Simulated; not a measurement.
A series of calculations on AlPH6

### Relaxation

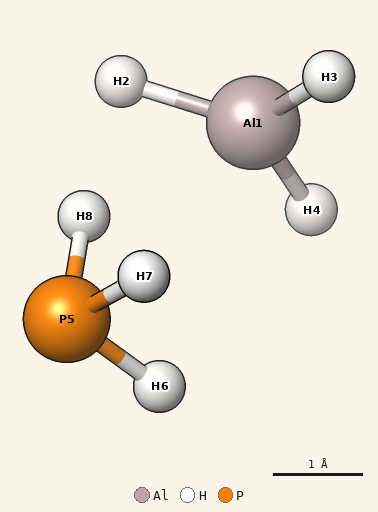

Starting structure of AlPH6. The picture is a ball-and-stick view, seen from a free direction.

The run was meant to prepare an end point of a later path (reaction) calculation, from a guessed geometry; whether the relaxed structure still is that end point isn't judged here.

Theory: RKS PBE/def2-SVP.

Input file:
```yaml
crystal:
  periodic: [false, false, false]
  atoms:
    - { symbol: Al, position_ang: [0.006856, 0.211613, 0.030358] }
    - { symbol: H, position_ang: [-0.068709, 0.310652, 1.598554] }
    - { symbol: H, position_ang: [1.428014, 0.251601, -0.703517] }
    - { symbol: H, position_ang: [-1.343429, 0.093114, -0.82047] }
    - { symbol: P, position_ang: [0.165938, -2.980994, 1.389095] }
    - { symbol: H, position_ang: [-0.654443, -3.036136, 0.204856] }
    - { symbol: H, position_ang: [1.390135, -2.869377, 0.636987] }
    - { symbol: H, position_ang: [0.023337, -1.558373, 1.550137] }
basis:
  gaussian: { orbitals: def2-SVP }
hamiltonian:
  xc: pbe
relax:
  f_tol: 0.03
  max_steps: 50
```

Launched with:
```bash
dft run input.yaml --threads 1 --pin off --max-ram 2048MiB --backend cpu --events-out ev --progress --plain --runs-dir out
```

Question: Predict the outcome.

Answer: The energy falls by 2.91 kcal/mol in 6 geometry steps. The largest force component goes from 0.39 to 0.014 eV/Å. The largest move after the best rigid fit is that of H2, 0.43 Å. Largest moves by element: H 0.43 Å, Al 0.18 Å, P 0.18 Å. Among the contacts that change: Al1–P5 3.473 → 3.230 Å, Al1–H8 2.333 → 2.291 Å, Al1–H2 1.573 → 1.608 Å, P5–H8 1.439 → 1.457 Å.

The structure at the end:

```xyz
8

Al    0.0210    0.0590    0.1320
H    -0.0840    0.7416    1.5840
H     1.4533   -0.0698   -0.5753
H    -1.3191   -0.2344   -0.6968
P     0.1783   -2.9818    1.2097
H    -0.6655   -2.8114    0.0550
H     1.3818   -2.6605    0.4882
H    -0.0183   -1.6205    1.6891
```

After the run, drawn alike:

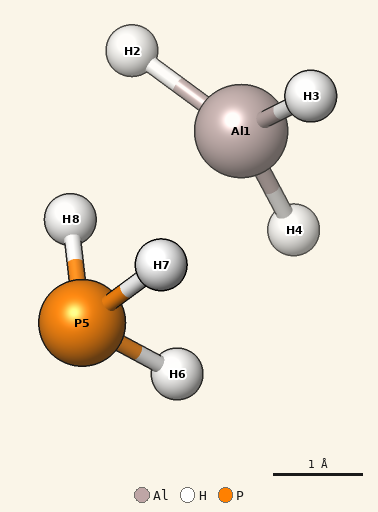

### Relaxation

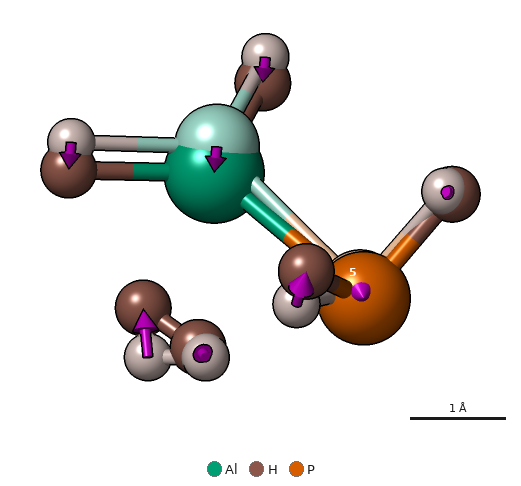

This is a relaxation of AlPH6. The starting structure is drawn faded, the final one solid; purple arrows show the displacements, at their true length. The two geometries are superimposed by the best rigid fit.

Style: ball-and-stick. Shown from a free direction.

The run was meant to prepare an end point of a later path (reaction) calculation, from a guessed geometry; whether the relaxed structure still is that end point isn't judged here.

These are results of an electronic-structure code, RKS PBE/def2-SVP, not measurements.

Input file:
```yaml
crystal:
  periodic: [false, false, false]
  atoms:
    - { symbol: Al, position_ang: [0.030982, -0.63559, -0.293458] }
    - { symbol: H, position_ang: [0.12375, 0.300593, 2.296824] }
    - { symbol: H, position_ang: [1.378601, 0.203467, -0.523079] }
    - { symbol: H, position_ang: [-1.383073, -0.030811, -0.737401] }
    - { symbol: P, position_ang: [0.009382, -2.653685, 0.807039] }
    - { symbol: H, position_ang: [-0.564094, -3.360009, -0.31226] }
    - { symbol: H, position_ang: [1.369783, -3.002634, 0.486939] }
    - { symbol: H, position_ang: [-0.017631, -0.39923, 2.161396] }
basis:
  gaussian: { orbitals: def2-SVP }
hamiltonian:
  xc: pbe
relax:
  f_tol: 0.03
  max_steps: 50
```

Run as
```bash
dft run input.yaml --threads 1 --pin off --max-ram 2048MiB --backend cpu --events-out ev --progress --plain --runs-dir out
```

Question: Which element moves most?

Answer: Hydrogen: up to 0.54 Å, against 0.29 Å for phosphorus.

Question: What did the optimiser do to the structure, and how much energy did it gain?

Answer: The atom that moves furthest after the best rigid fit is H2 (0.54 Å). Largest moves by element: H 0.54 Å, P 0.29 Å, Al 0.28 Å. Near-neighbour distances that change, for instance: Al1–H2 2.756 → 2.243 Å, Al1–H8 2.467 → 2.228 Å, Al1–P5 2.299 → 2.363 Å, H2–H8 0.727 → 0.777 Å. Among the angles between lasting bonds that change: Al1–P5–H7 95.6° → 92.9°, H3–Al1–P5 122.4° → 120.1°. Over 8 accepted moves (9 points after the start) the energy falls by 4.12 kcal/mol. The largest force component goes from 1.8 to 0.011 eV/Å. The line search rejected the trial step at point 8 of the run, counted from 0.

Limits of the set-up: the start holds two separate molecules, 2.5 Å apart at their closest, whose relative position is a soft coordinate and is computed without a dispersion correction.

### Path

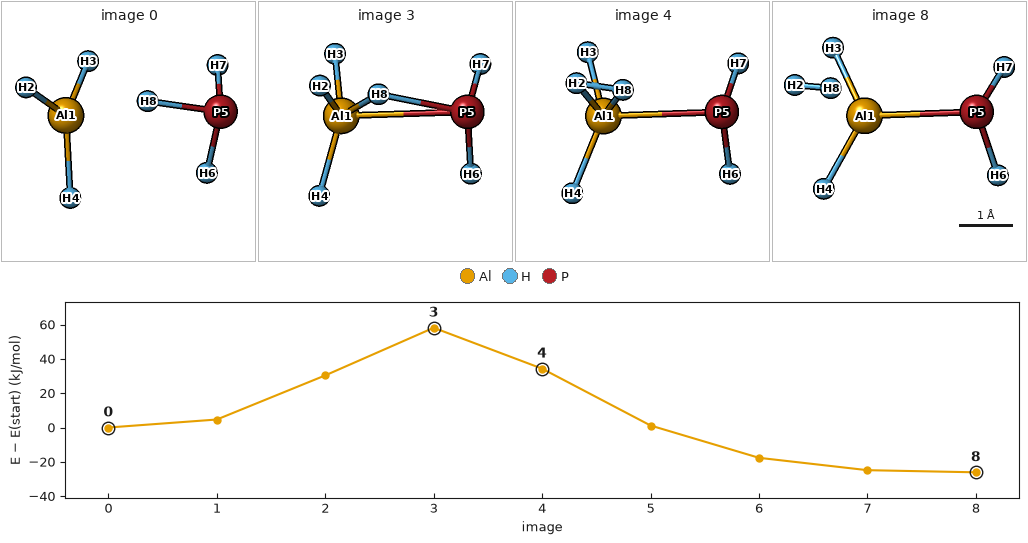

NEB run on AlPH$_{6}$, made up at the start of AlH₃ and PH₃. Images are numbered from 0 (start) to 8 (end). A ball-and-stick model, seen at a tilt.

Level of theory: RKS PBE/def2-SVP. Set-up: 7 movable images; climbing image; force threshold 0.05 eV/Å; iteration limit 60; starting path through a guess of the saddle point.

Describe the mechanism and the energy profile.

Answer. The highest point, image 3, lies 58.1 kJ/mol above the start and 84.2 kJ/mol above the end; the end is at −26.1 kJ/mol relative to the start. Breaking: Al1–H2 (1.61 → 1.72 at the top → 2.24 Å), P5–H8 (1.46 → 1.79 at the top → 3.03 Å). Forming: Al1–P5 (3.23 → 2.66 at the top → 2.36 Å), H2–H8 (2.37 → 1.13 at the top → 0.78 Å). The band converged in 8 iterations. The largest component of the band force went from 4.2 to 0.01 eV/Å. The climbing image converged on the top of the path. Its vibrational analysis gives one imaginary mode (965i cm⁻¹), as a transition state must have.

Limits of the set-up: the start holds two separate molecules, 2.3 Å apart at their closest, whose relative position is a soft coordinate and is computed without a dispersion correction.

Wall-clock times: PBE/def2-SVP relaxation (2 runs, 8 atoms), 9.4 to 13 s each; PBE/def2-SVP vibrational analysis, 38 s; PBE/def2-SVP path search (8 atoms), 77 s. They ran on one thread of Arm Neoverse V2. The times give a sense of scale, and aren't a controlled comparison. The hosts were shared, and the program was a development build.
